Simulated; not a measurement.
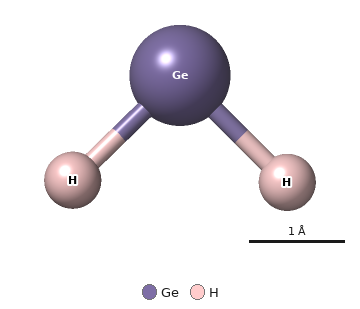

Figure 1. The structure as given in the input (ball-and-stick view, seen on its broad side). Sticks mark near contacts.

## Geometry relaxation, with input and output: GeH$_{2}$

- system: GeH$_{2}$, SMILES [GeH2]
- method: CCSD(T)/cc-pVTZ, RHF

The geometry comes from this level: PBE0-D4/def2-TZVP.

### Input file
```yaml
crystal:
  periodic: [false, false, false]
  atoms:
    - {symbol: Ge, position_ang: [-0.570100, 0.405100, -0.263700]}
    - {symbol: H, position_ang: [0.783000, 0.743600, 0.509000]}
    - {symbol: H, position_ang: [-0.212900, -1.148700, -0.245300]}
basis:
  gaussian: {orbitals: cc-pVTZ}
accuracy: high
relax: {f_tol: 0.002}
correlation: {method: ccsd_t}
output: {orbitals: {seedname: orbitals}}
scf: {omitted_lower_state_checks: [cluster_reference]}
magnetization: {spin_polarized: false}
```

Launched with:
```bash
dft run job.yaml --threads 1 --pin off --max-ram 3480MiB --events-out events.jsonl --progress --plain --runs-dir runs
```

### The program's output
```
The last accepted step is kept in runs//last_step.txt (removed where the run ends without a failure and the disk answers)
Functional definition: HF
  name "HF"
  exchange = exact_x
  correlation = 0
these checks for a lower state are left out or cut short: cluster_reference
1143 factors; integrals over basis functions are off by at most 3.0e-9 eV
mean field evaluation 1: about -56504.4676 eV, gradient 7.6e0 eV
mean field evaluation 2: about -56504.5323 eV, gradient 7.6e0 eV
mean field evaluation 4: about -56504.8672 eV, gradient 1.1e0 eV
mean field evaluation 8: about -56504.8711 eV, gradient 1.2e-3 eV
mean field -56504.87106626 eV, -2076.5157113079 hartree, gradient 2.8e-8 eV, S^2 0.000000; 0 other end points of the search recorded, 0 dependent functions left out; unrestricted orbitals would lower it
9 core orbitals not correlated: weight in the atoms' cores, before any rotation towards them, 1.000 or more for the frozen orbitals, at most 0.000 for the correlated occupied ones
reference -56504.87106626 eV, -2076.5157113079 hartree; 8, 8 occupied and 54, 54 virtual orbitals, 1143 factors
second order -4.87973043 eV of doubles, -0.00000000 eV of singles
cycle   1  -5.18135446 eV  change   -3.0e-1 eV  update   7.0e-2
cycle   2  -5.45364355 eV  change   -2.7e-1 eV  update   2.6e-2
cycle   3  -5.47799531 eV  change   -2.4e-2 eV  update   1.1e-2
cycle   4  -5.47974347 eV  change   -1.7e-3 eV  update   3.8e-3
cycle   5  -5.47956969 eV  change    1.7e-4 eV  update   1.0e-3
cycle   6  -5.47929398 eV  change    2.8e-4 eV  update   3.6e-4
cycle   7  -5.47942032 eV  change   -1.3e-4 eV  update   1.2e-4
cycle   8  -5.47943514 eV  change   -1.5e-5 eV  update   3.6e-5
cycle   9  -5.47942714 eV  change    8.0e-6 eV  update   1.2e-5
cycle  10  -5.47942745 eV  change   -3.0e-7 eV  update   3.9e-6
cycle  11  -5.47942815 eV  change   -7.0e-7 eV  update   1.2e-6
cycle  12  -5.47942806 eV  change    8.7e-8 eV  update   2.7e-7
cycle  13  -5.47942808 eV  change   -1.5e-8 eV  update   7.8e-8
cycle  14  -5.47942799 eV  change    8.6e-8 eV  update   3.1e-8
cycle  15  -5.47942798 eV  change    1.4e-8 eV  update   1.9e-8
cycle  16  -5.47942783 eV  change    1.5e-7 eV  update   7.6e-8
cycle  17  -5.47942780 eV  change    2.8e-8 eV  update   2.8e-8
cycle  18  -5.47942779 eV  change    8.3e-9 eV  update   7.2e-9
cycle  19  -5.47942779 eV  change   1.0e-10 eV  update   2.3e-9
cycle  20  -5.47942779 eV  change   -1.3e-9 eV  update  8.3e-10
perturbative correction -0.20877562 eV, -0.0076723624 hartree
the calculation of the forces begins
mean field evaluation 16: about -56504.7975 eV, gradient 4.2e-1 eV
relax step   1: F+E_penalty+E_count = -56510.55926967 eV  Δ(F+E_penalty+E_count) = +0.000e0 eV  max|allowed force component| = 2.790e-1 eV/Å  Δτ_max = 0.0000 Å  (49 SCF iters, accepted)
these checks for a lower state are left out or cut short: starts, cluster_reference, orbital_swaps, neighbouring_geometries, increment
1143 factors; integrals over basis functions are off by at most 3.0e-9 eV
mean field -56504.87685798 eV, -2076.5159241496 hartree, gradient 1.1e-8 eV, S^2 0.000000; 0 other end points of the search recorded, 0 dependent functions left out; unrestricted orbitals would lower it
9 core orbitals not correlated: weight in the atoms' cores, before any rotation towards them, 1.000 or more for the frozen orbitals, at most 0.000 for the correlated occupied ones
reference -56504.87685798 eV, -2076.5159241496 hartree; 8, 8 occupied and 54, 54 virtual orbitals, 1143 factors
second order -4.88173979 eV of doubles, -0.00000000 eV of singles
cycle   1  -5.18124669 eV  change   -3.0e-1 eV  update   6.9e-2
cycle   2  -5.45202652 eV  change   -2.7e-1 eV  update   2.6e-2
cycle   3  -5.47643008 eV  change   -2.4e-2 eV  update   1.1e-2
cycle   4  -5.47818033 eV  change   -1.8e-3 eV  update   3.9e-3
cycle   5  -5.47804307 eV  change    1.4e-4 eV  update   1.1e-3
cycle   6  -5.47777105 eV  change    2.7e-4 eV  update   3.8e-4
cycle   7  -5.47791146 eV  change   -1.4e-4 eV  update   1.3e-4
cycle   8  -5.47792712 eV  change   -1.6e-5 eV  update   3.7e-5
cycle   9  -5.47791787 eV  change    9.3e-6 eV  update   1.2e-5
cycle  10  -5.47791820 eV  change   -3.3e-7 eV  update   4.0e-6
cycle  11  -5.47791913 eV  change   -9.4e-7 eV  update   1.2e-6
cycle  12  -5.47791907 eV  change    6.5e-8 eV  update   2.7e-7
cycle  13  -5.47791901 eV  change    5.9e-8 eV  update   7.8e-8
cycle  14  -5.47791894 eV  change    7.1e-8 eV  update   3.0e-8
cycle  15  -5.47791894 eV  change   6.0e-10 eV  update   1.7e-8
cycle  16  -5.47791919 eV  change   -2.5e-7 eV  update   1.5e-7
cycle  17  -5.47791924 eV  change   -5.5e-8 eV  update   6.3e-8
cycle  18  -5.47791927 eV  change   -3.2e-8 eV  update   1.6e-8
cycle  19  -5.47791927 eV  change    6.4e-9 eV  update   3.8e-9
cycle  20  -5.47791927 eV  change   -2.9e-9 eV  update   1.1e-9
cycle  21  -5.47791927 eV  change  -2.2e-11 eV  update  2.9e-10
perturbative correction -0.20800023 eV, -0.0076438673 hartree
the calculation of the forces begins
relax step   2: F+E_penalty+E_count = -56510.56277748 eV  Δ(F+E_penalty+E_count) = -3.508e-3 eV  max|allowed force component| = 5.203e-2 eV/Å  Δτ_max = 0.0203 Å  (42 SCF iters, accepted)
these checks for a lower state are left out or cut short: starts, cluster_reference, orbital_swaps, neighbouring_geometries, increment
1143 factors; integrals over basis functions are off by at most 3.0e-9 eV
mean field evaluation 32: about -56504.8749 eV, gradient 2.5e-1 eV
mean field -56504.87509994 eV, -2076.5158595430 hartree, gradient 4.7e-8 eV, S^2 0.000000; 0 other end points of the search recorded, 0 dependent functions left out; unrestricted orbitals would lower it
9 core orbitals not correlated: weight in the atoms' cores, before any rotation towards them, 1.000 or more for the frozen orbitals, at most 0.000 for the correlated occupied ones
reference -56504.87509994 eV, -2076.5158595430 hartree; 8, 8 occupied and 54, 54 virtual orbitals, 1143 factors
second order -4.88529089 eV of doubles, -0.00000000 eV of singles
cycle   1  -5.18413583 eV  change   -3.0e-1 eV  update   6.9e-2
cycle   2  -5.45450286 eV  change   -2.7e-1 eV  update   2.6e-2
cycle   3  -5.47884081 eV  change   -2.4e-2 eV  update   1.1e-2
cycle   4  -5.48055211 eV  change   -1.7e-3 eV  update   3.8e-3
cycle   5  -5.48041027 eV  change    1.4e-4 eV  update   1.0e-3
cycle   6  -5.48013859 eV  change    2.7e-4 eV  update   3.7e-4
cycle   7  -5.48027551 eV  change   -1.4e-4 eV  update   1.2e-4
cycle   8  -5.48029072 eV  change   -1.5e-5 eV  update   3.7e-5
cycle   9  -5.48028171 eV  change    9.0e-6 eV  update   1.2e-5
cycle  10  -5.48028196 eV  change   -2.5e-7 eV  update   3.9e-6
cycle  11  -5.48028300 eV  change   -1.0e-6 eV  update   1.2e-6
cycle  12  -5.48028291 eV  change    8.9e-8 eV  update   2.7e-7
cycle  13  -5.48028287 eV  change    3.6e-8 eV  update   7.5e-8
cycle  14  -5.48028283 eV  change    4.2e-8 eV  update   2.8e-8
cycle  15  -5.48028282 eV  change    8.8e-9 eV  update   1.5e-8
cycle  16  -5.48028262 eV  change    2.1e-7 eV  update   9.9e-8
cycle  17  -5.48028262 eV  change   -3.6e-9 eV  update   3.8e-8
cycle  18  -5.48028261 eV  change    6.2e-9 eV  update   9.7e-9
cycle  19  -5.48028261 eV  change   2.2e-10 eV  update   2.5e-9
cycle  20  -5.48028261 eV  change    1.2e-9 eV  update  8.0e-10
perturbative correction -0.20807755 eV, -0.0076467090 hartree
the calculation of the forces begins
relax step   3: F+E_penalty+E_count = -56510.56346011 eV  Δ(F+E_penalty+E_count) = -6.826e-4 eV  max|allowed force component| = 8.087e-3 eV/Å  Δτ_max = 0.0121 Å  (40 SCF iters, accepted)
these checks for a lower state are left out or cut short: starts, cluster_reference, orbital_swaps, neighbouring_geometries, increment
1143 factors; integrals over basis functions are off by at most 3.0e-9 eV
mean field -56504.87529915 eV, -2076.5158668637 hartree, gradient 2.7e-8 eV, S^2 0.000000; 0 other end points of the search recorded, 0 dependent functions left out; unrestricted orbitals would lower it
9 core orbitals not correlated: weight in the atoms' cores, before any rotation towards them, 1.000 or more for the frozen orbitals, at most 0.000 for the correlated occupied ones
reference -56504.87529915 eV, -2076.5158668637 hartree; 8, 8 occupied and 54, 54 virtual orbitals, 1143 factors
second order -4.88491433 eV of doubles, -0.00000000 eV of singles
cycle   1  -5.18386214 eV  change   -3.0e-1 eV  update   6.9e-2
cycle   2  -5.45429552 eV  change   -2.7e-1 eV  update   2.6e-2
cycle   3  -5.47863795 eV  change   -2.4e-2 eV  update   1.1e-2
cycle   4  -5.48035279 eV  change   -1.7e-3 eV  update   3.8e-3
cycle   5  -5.48021056 eV  change    1.4e-4 eV  update   1.0e-3
cycle   6  -5.47993871 eV  change    2.7e-4 eV  update   3.7e-4
cycle   7  -5.48007490 eV  change   -1.4e-4 eV  update   1.2e-4
cycle   8  -5.48009039 eV  change   -1.5e-5 eV  update   3.7e-5
cycle   9  -5.48008171 eV  change    8.7e-6 eV  update   1.2e-5
cycle  10  -5.48008228 eV  change   -5.7e-7 eV  update   3.9e-6
cycle  11  -5.48008292 eV  change   -6.5e-7 eV  update   1.2e-6
cycle  12  -5.48008284 eV  change    8.9e-8 eV  update   2.7e-7
cycle  13  -5.48008284 eV  change   -2.9e-9 eV  update   7.6e-8
cycle  14  -5.48008282 eV  change    1.8e-8 eV  update   3.0e-8
cycle  15  -5.48008280 eV  change    1.8e-8 eV  update   1.7e-8
cycle  16  -5.48008280 eV  change   6.7e-10 eV  update   9.2e-8
cycle  17  -5.48008281 eV  change   -9.8e-9 eV  update   2.8e-8
cycle  18  -5.48008281 eV  change    3.7e-9 eV  update   8.3e-9
cycle  19  -5.48008281 eV  change  -6.9e-10 eV  update   2.3e-9
cycle  20  -5.48008281 eV  change   -1.1e-9 eV  update  7.3e-10
perturbative correction -0.20808413 eV, -0.0076469507 hartree
the calculation of the forces begins
relax step   4: F+E_penalty+E_count = -56510.56346609 eV  Δ(F+E_penalty+E_count) = -5.980e-6 eV  max|allowed force component| = 5.169e-5 eV/Å  Δτ_max = 0.0009 Å  (38 SCF iters, accepted)
these checks for a lower state are left out or cut short: cluster_reference
1143 factors; integrals over basis functions are off by at most 3.0e-9 eV
mean field evaluation 64: about -56504.8753 eV, gradient 1.2e-5 eV
mean field -56504.87529915 eV, -2076.5158668637 hartree, gradient 2.7e-8 eV, S^2 0.000000; 1 other end points of the search recorded, 0 dependent functions left out; unrestricted orbitals would lower it
9 core orbitals not correlated: weight in the atoms' cores, before any rotation towards them, 1.000 or more for the frozen orbitals, at most 0.000 for the correlated occupied ones
reference -56504.87529915 eV, -2076.5158668637 hartree; 8, 8 occupied and 54, 54 virtual orbitals, 1143 factors
second order -4.88491433 eV of doubles, -0.00000000 eV of singles
cycle   1  -5.18386214 eV  change   -3.0e-1 eV  update   6.9e-2
cycle   2  -5.45429552 eV  change   -2.7e-1 eV  update   2.6e-2
cycle   3  -5.47863795 eV  change   -2.4e-2 eV  update   1.1e-2
cycle   4  -5.48035279 eV  change   -1.7e-3 eV  update   3.8e-3
cycle   5  -5.48021056 eV  change    1.4e-4 eV  update   1.0e-3
cycle   6  -5.47993871 eV  change    2.7e-4 eV  update   3.7e-4
cycle   7  -5.48007490 eV  change   -1.4e-4 eV  update   1.2e-4
cycle   8  -5.48009040 eV  change   -1.6e-5 eV  update   3.7e-5
cycle   9  -5.48008168 eV  change    8.7e-6 eV  update   1.2e-5
cycle  10  -5.48008224 eV  change   -5.6e-7 eV  update   3.9e-6
cycle  11  -5.48008299 eV  change   -7.5e-7 eV  update   1.2e-6
cycle  12  -5.48008288 eV  change    1.2e-7 eV  update   2.7e-7
cycle  13  -5.48008284 eV  change    3.9e-8 eV  update   7.8e-8
cycle  14  -5.48008283 eV  change    3.0e-9 eV  update   3.9e-8
cycle  15  -5.48008282 eV  change    1.2e-8 eV  update   2.1e-8
cycle  16  -5.48008281 eV  change    1.6e-8 eV  update   9.1e-8
cycle  17  -5.48008281 eV  change   -5.5e-9 eV  update   2.8e-8
cycle  18  -5.48008281 eV  change    4.0e-9 eV  update   8.2e-9
cycle  19  -5.48008281 eV  change  -6.3e-10 eV  update   2.1e-9
cycle  20  -5.48008281 eV  change   -1.1e-9 eV  update  7.7e-10
```

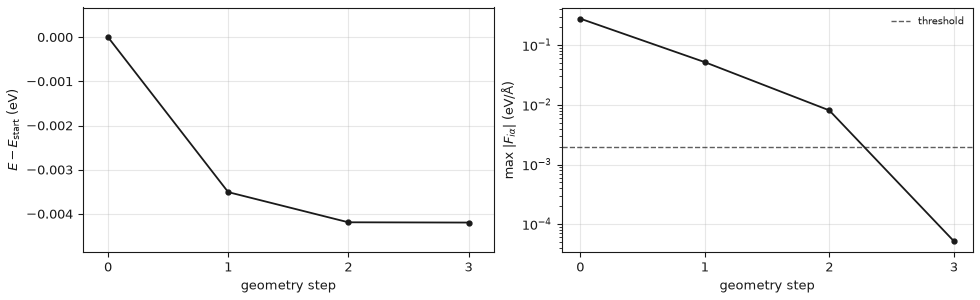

Figure 2. Progress of the relaxation, step by step (the first geometry is step 0 here and step 1 in the log). Ge1 moves most after the best rigid fit: 0.015 Å. Largest moves by element: Ge 0.015 Å, H 0.007 Å. Among the contacts that change: Ge1–H2 1.595 → 1.578 Å. The energy falls by 0.004 eV in 3 geometry steps. The largest force component goes from 0.28 to under 0.0001 eV/Å. (Atoms are counted from 1 in the order of the input.)

```
perturbative correction -0.20808413 eV, -0.0076469507 hartree
the calculation of the forces begins
Total energy: -56510.56346609 eV, -2076.7249031431 hartree
Atom 0 at    -0.558885     0.397169    -0.258508 Å, force     0.000052    -0.000036     0.000024 eV/Å
Atom 1 at     0.776899     0.746661     0.506034 Å, force    -0.000043    -0.000015    -0.000025 eV/Å
Atom 2 at    -0.218014    -1.143830    -0.247526 Å, force    -0.000008     0.000051     0.000001 eV/Å
Dipole moment:     0.001068    -0.000759     0.000494 e Å
Checks for a lower state left out: cluster_reference
```

### Trajectory as extended XYZ (Å, eV, eV/Å), 4 frames, from step=1 to step=4
```
3
Properties=species:S:1:pos:R:3:forces:R:3 step=1 energy=-56510.55927
Ge   -0.5701    0.4051   -0.2637    0.2790  -0.1972   0.1292
H     0.7830    0.7436    0.5090   -0.1956  -0.0071  -0.1070
H    -0.2129   -1.1487   -0.2453   -0.0834   0.2043  -0.0222
3
Properties=species:S:1:pos:R:3:forces:R:3 step=2 energy=-56510.56278
Ge   -0.5546    0.3941   -0.2565   -0.0122   0.0088  -0.0057
H     0.7796    0.7573    0.5087   -0.0190  -0.0520  -0.0162
H    -0.2249   -1.1514   -0.2521    0.0312   0.0433   0.0218
3
Properties=species:S:1:pos:R:3:forces:R:3 step=3 energy=-56510.56346
Ge   -0.5590    0.3972   -0.2585   -0.0053   0.0038  -0.0025
H     0.7766    0.7459    0.5058    0.0059   0.0043   0.0037
H    -0.2176   -1.1431   -0.2472   -0.0006  -0.0081  -0.0013
3
Properties=species:S:1:pos:R:3:forces:R:3 step=4 energy=-56510.56347
Ge   -0.5589    0.3972   -0.2585    0.0001   0.0000   0.0000
H     0.7769    0.7467    0.5060    0.0000   0.0000   0.0000
H    -0.2180   -1.1438   -0.2475    0.0000   0.0001   0.0000
```

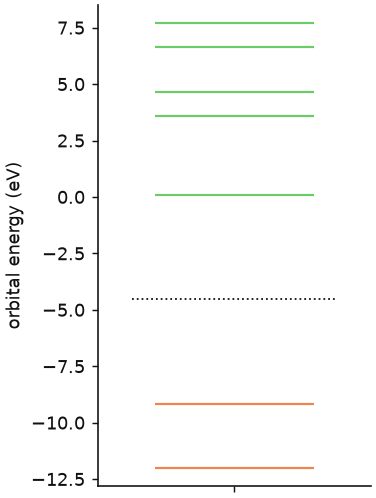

Figure 3. Orbital energies near the frontier (SCF reference); the dotted line parts filled from empty levels, and levels within 0.02 eV of each other stand side by side. Highest filled −9.15 eV, lowest empty 0.07 eV, 9.22 eV apart.

### Key numbers

| quantity | value |
| --- | --- |
| outcome | converged |
| total energy | −2076.724903 hartree |
| SCF energy | −2076.515867 hartree |
| MP2 energy | −2076.695384 hartree |
| CCSD energy | −2076.717256 hartree |
| correlation energy | −0.209036 hartree |
| (T) correction | −0.007647 hartree |
| basis functions | 71 |
| largest force | 0.000 eV/Å |
| T1 diagnostic | 0.011 |
| SCF solution under orbital rotations | stable within restricted orbitals |
| HOMO of the SCF reference | −9.15 eV |
| LUMO of the SCF reference | 0.07 eV |
| hardware | 1 thread of Intel Xeon (Granite Rapids), 16 GiB of memory available, shared host |
| wall time | 39 s |
| peak memory | 0.36 GiB |
